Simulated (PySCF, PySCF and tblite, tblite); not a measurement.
# C8H13F: conformers and averaged spectra, part 4 of 4

PySCF and tblite. Atoms count from 0. Earlier steps stand in the parts before.

## Step 19: Single-point energy, conformer 7: PBE0/def2-SVP

The job: settings as JSON, then the geometry in Å.

```
{"job": {"xc": "PBE0", "basis": "def2-SVP", "kind": "sp"}, "charge": 0, "multiplicity": 1}
F     -2.622277    -1.691447    -0.935224
C     -2.379523    -0.501234    -0.290794
C     -0.890810    -0.162300    -0.320286
C     -0.707230     1.275125     0.186986
C      0.714516     1.576810     0.675767
C      1.776012     1.106886    -0.274731
C      2.030306    -0.156238    -0.576461
C      1.321479    -1.386875    -0.093334
C     -0.080456    -1.180440     0.489581
H     -2.744633    -0.621710     0.734907
H     -2.971973     0.259884    -0.809672
H     -0.563397    -0.222041    -1.363034
H     -0.967066     1.967396    -0.616655
H     -1.399710     1.456466     1.013702
H      0.806746     2.653839     0.824726
H      0.872988     1.103180     1.646638
H      2.379821     1.880520    -0.729357
H      2.843828    -0.368886    -1.259475
H      1.241695    -2.067012    -0.947017
H      1.954463    -1.889076     0.646272
H     -0.594546    -2.143864     0.463597
H     -0.030646    -0.869598     1.533016
```

The program printed:

```text
coarse grid: 17840 points
cycle   1  E = -411.5899137350  dE =  1.022e+00  |g| = 5.566e-01  |ddm| = 4.800e+00
cycle   2  E = -411.5636653423  dE =  2.625e-02  |g| = 6.984e-01  |ddm| = 1.431e+00
cycle   3  E = -411.6577485505  dE = -9.408e-02  |g| = 5.746e-02  |ddm| = 8.472e-01
cycle   4  E = -411.6582926548  dE = -5.441e-04  |g| = 2.581e-02  |ddm| = 8.447e-02
cycle   5  E = -411.6584402894  dE = -1.476e-04  |g| = 7.360e-03  |ddm| = 3.604e-02
cycle   6  E = -411.6584519002  dE = -1.161e-05  |g| = 1.770e-03  |ddm| = 1.195e-02
cycle   7  E = -411.6584525783  dE = -6.780e-07  |g| = 4.093e-04  |ddm| = 2.180e-03
final grid: 171104 points
cycle   8  E = -411.7231337835  dE = -8.627e-05  |g| = 9.896e-03  |ddm| = 7.727e-02
cycle   9  E = -411.7231233692  dE =  1.041e-05  |g| = 1.220e-02  |ddm| = 2.536e-02
cycle  10  E = -411.7231591352  dE = -3.577e-05  |g| = 1.316e-03  |ddm| = 1.437e-02
cycle  11  E = -411.7231594710  dE = -3.358e-07  |g| = 3.784e-04  |ddm| = 2.014e-03
cycle  12  E = -411.7231595004  dE = -2.939e-08  |g| = 1.388e-04  |ddm| = 5.432e-04
cycle  13  E = -411.7231595049  dE = -4.444e-09  |g| = 4.760e-05  |ddm| = 1.895e-04
cycle  14  E = -411.7231595054  dE = -5.172e-10  |g| = 8.255e-06  |ddm| = 6.432e-05
converged SCF energy = -411.7231595054
```

Wall time 16 s (1 thread of Intel Xeon Platinum 8488C, shared host); peak memory 0.65 GiB.

In short: HOMO -6.90 eV, LUMO 0.57 eV; dipole 1.56 D.

## Step 20: Averages: properties at wB97X-D/6-31G*

The job: settings as JSON, then the geometry in Å.

```
{"job": {"study": "conf", "smiles": "FCC1CCC=CCC1", "search": {"seed": 5151, "n_embed": 90, "ff_keep": 18, "window": 3.0, "nmax": 10, "temps": [220, 260, 298.15, 340, 380], "t_ref": 298.15, "order": 0.002}, "level": {"nmr": {"xc": "wB97X-D", "basis": "6-31G*"}, "sp": {"xc": "PBE0", "basis": "def2-SVP"}}, "kind": "conf"}, "charge": 0, "multiplicity": 1}
F     -2.649692    -2.080926     0.192740
C     -2.343631    -0.762635     0.436112
C     -0.984829    -0.401622    -0.164784
C     -0.780825     1.111264    -0.061403
C      0.445610     1.617764    -0.830644
C      1.731112     1.369967    -0.099861
C      2.189853     0.165413     0.199364
C      1.482303    -1.109420    -0.147891
C      0.109537    -1.220804     0.524599
H     -2.347015    -0.635928     1.523862
H     -3.150729    -0.171241    -0.009079
H     -1.011416    -0.681876    -1.224373
H     -1.669042     1.604910    -0.464943
H     -0.690916     1.397133     0.988925
H      0.475625     1.125129    -1.806964
H      0.332531     2.689015    -1.003314
H      2.291222     2.245369     0.197856
H      3.121247     0.068565     0.739602
H      1.350391    -1.175354    -1.231942
H      2.095123    -1.956561     0.163040
H     -0.200591    -2.268160     0.509351
H      0.193721    -0.910616     1.568898
```

The program printed:

```text
conformer  sym    E(xTB)   E(DFT)   G(298.15 K)  weight  dipole/D
    1     C1      0.000    0.000    0.000   0.4386    1.499
    2     Cs      0.352    0.237    0.712   0.1319    1.615
    3     C1      1.207    0.434    0.521   0.1820    1.548
    4     C1      1.399    1.038    1.093   0.0693    1.529
    5     C1      1.793    1.605    1.819   0.0204    1.497
    6     C1      1.798    0.383    0.648   0.1468    1.638
    7     C1      2.775    2.205    2.182   0.0110    1.557

mean shielding (ppm) by class
class atoms           220 K      260 K   298.15 K      340 K      380 K
  0 F  0            432.911    432.992    433.028    433.042    433.041
  1 C  1            111.134     111.18    111.224    111.269    111.311
  2 C  2            152.721    153.042    153.293    153.523    153.707
  3 C  3,8          167.322    167.349    167.376    167.406    167.435
  4 C  4,7          169.198     169.31    169.397    169.477     169.54
  5 C  5,6           68.698       68.8     68.879      68.95     69.007
  6 H  9,10          27.999     27.989     27.982     27.975      27.97
  7 H  11            30.552     30.548     30.542     30.534     30.527
  8 H  12,20         30.677      30.67     30.664      30.66     30.656
  9 H  13,21         31.091     31.055      31.03      31.01     30.995
 10 H  14,18         30.256     30.266     30.274     30.282     30.288
 11 H  15,19         30.242     30.237     30.232     30.228     30.225
 12 H  16,17         26.402     26.415     26.424     26.432     26.439
```

Run time: 5.5 min. Hardware: 1 thread of Intel Xeon Platinum 8488C, shared host. This counts the runs that the step sums up.

The search (ETKDG and KDG, MMFF94s, GFN2-xTB) embedded 90 structures, kept 10 distinct ones after the force field and 10 after xTB; 7 were carried on (window 3.0 kcal/mol at the search's own energies). Energies: PBE0/def2-SVP with D3(BJ).

Conformer by conformer (298 K):

```
no.  group  mirror pair  ΔE xTB  ΔE DFT    ΔG  weight (%)  μ (D)  F0–C1–C2–C3 (°)     A, B, C (GHz)
  1     C1          yes    0.00    0.00  0.00        43.9   1.50              171  3.04, 1.05, 0.84
  2     Cs           no    0.35    0.24  0.71        13.2   1.61              -63  2.78, 1.13, 0.94
  3     C1          yes    1.21    0.43  0.52        18.2   1.55              168  3.06, 1.08, 0.89
  4     C1          yes    1.40    1.04  1.09         6.9   1.53              174  2.92, 1.10, 0.90
  5     C1          yes    1.79    1.60  1.82         2.0   1.50               68  2.72, 1.19, 0.96
  6     C1          yes    1.80    0.38  0.65        14.7   1.64              -62  2.61, 1.26, 1.06
  7     C1          yes    2.77    2.21  2.18         1.1   1.56              170  2.73, 1.13, 0.90
```

Energies in kcal/mol. ΔG holds xTB vibrations and rotation, symmetry numbers and mirror pairs.

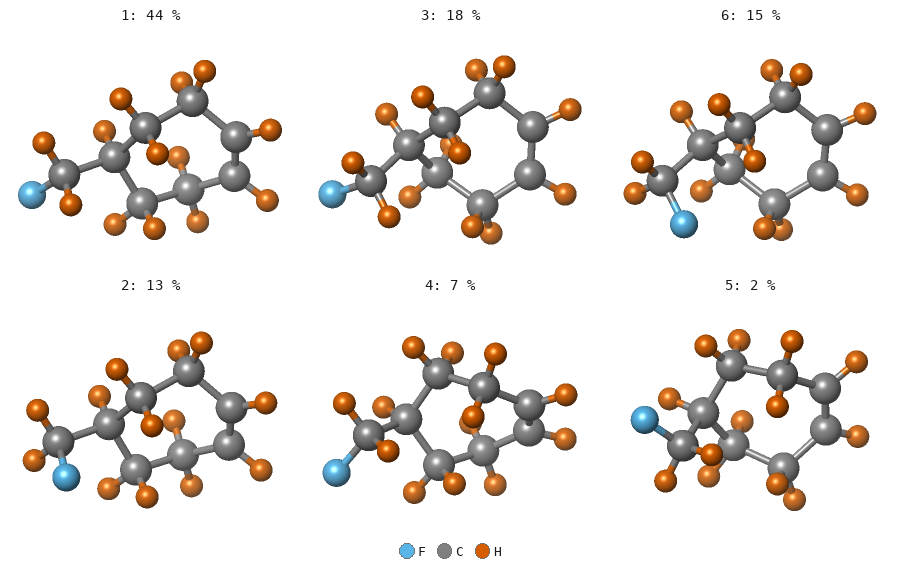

Conformers, most populated first.

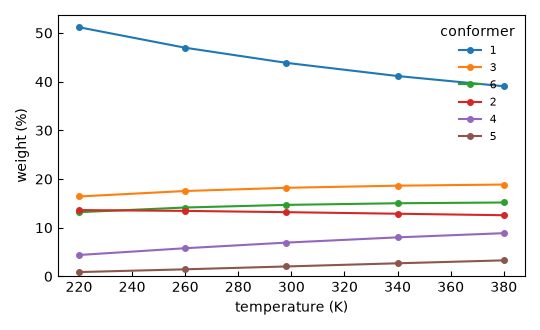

Weights against temperature.

How the weights hang on the way they are made:

| scheme | 1 | 3 | 6 | 2 | 4 | 5 | mean μ (D) |
| --- | --- | --- | --- | --- | --- | --- | --- |
| DFT free energy | 44 | 18 | 15 | 13 | 7 | 2 | 1.55 |
| DFT energy, symmetry counted | 38 | 18 | 20 | 13 | 7 | 3 | 1.55 |
| DFT energy alone | 34 | 16 | 18 | 23 | 6 | 2 | 1.56 |
| xTB energy, symmetry counted | 62 | 8 | 3 | 17 | 6 | 3 | 1.53 |
| xTB free energy | 66 | 7 | 2 | 16 | 6 | 2 | 1.53 |
| lowest conformer only | 100 | 0 | 0 | 0 | 0 | 0 | 1.50 |
| equal weights | 14 | 14 | 14 | 14 | 14 | 14 | 1.55 |
| conformers found from three starts alone | 71 | 29 | 0 | 0 | 0 | 0 | 1.51 |

Shifts against references run at the same level (1H TMS 32.52, 13C TMS 196.9, 19F CFCl3 205.1 ppm of shielding), by class of atoms, at 298 K:

```csv
atoms,environment,no. 1,no. 3,no. 6,average
"C5, C6",alkene CH,129.1,126.6,126.4,128.0
C1,sp3 CH2 bonded to F,85.7,82.3,87.8,85.6
C2,sp3 CH in a ring,46.6,39.7,39.4,43.6
"C3, C8",sp3 CH2 in a ring,29.5,27.7,30.9,29.5
"C4, C7",allylic sp3 CH2,28.5,25.4,27.0,27.5
"H16, H17",hydrogen on an alkene CH,6.22,5.92,5.90,6.09
"H9, H10",hydrogen on an sp3 CH2 bonded to F,4.42,4.51,4.74,4.54
"H15, H19",hydrogen on an allylic sp3 CH2,2.23,2.23,2.53,2.29
"H14, H18",hydrogen on an allylic sp3 CH2,2.34,2.18,2.16,2.24
H11,hydrogen on an sp3 CH in a ring,2.06,2.26,1.62,1.98
"H12, H20",hydrogen on an sp3 CH2 in a ring,1.82,1.82,2.00,1.85
"H13, H21",hydrogen on an sp3 CH2 in a ring,0.96,1.82,2.29,1.49
F0,fluorine on an sp3 carbon,-225.5,-223.8,-235.8,-228.0
```

Effective distances for nuclear Overhauser effects, ⟨r⁻⁶⟩^(−1/6) over all pairs of two classes (Å): H14···H15 1.97; H12···H13 1.98; H11···H12 2.43; H11···H14 2.56; H9···H11 2.62; H15···H16 2.68; H12···H15 2.70; H13···H15 2.77.

## Step 21: Results

The summary covers parts 1 to 4.

```
                            quantity                                                value
                          conformers  7; the first in weight is no. 1 (C1), 44 % at 298 K
             root-mean-square dipole                                               1.55 D
averaged 13C shifts (wB97X-D/6-31G*)                    128.0, 85.6, 43.6, 29.5, 27.5 ppm
 averaged 1H shifts (wB97X-D/6-31G*)         6.09, 4.54, 2.29, 2.24, 1.98, 1.85, 1.49 ppm
averaged 19F shifts (wB97X-D/6-31G*)                                           -228.0 ppm
```

**Reading.** At 298 K conformer 1 holds 44 % of the ensemble (51 % at 220 K, 39 % at 380 K). Among conformers over 5 %, H13, H21 differ by 1.32 ppm, while the average moves by 0.10 ppm from 220 to 380 K.
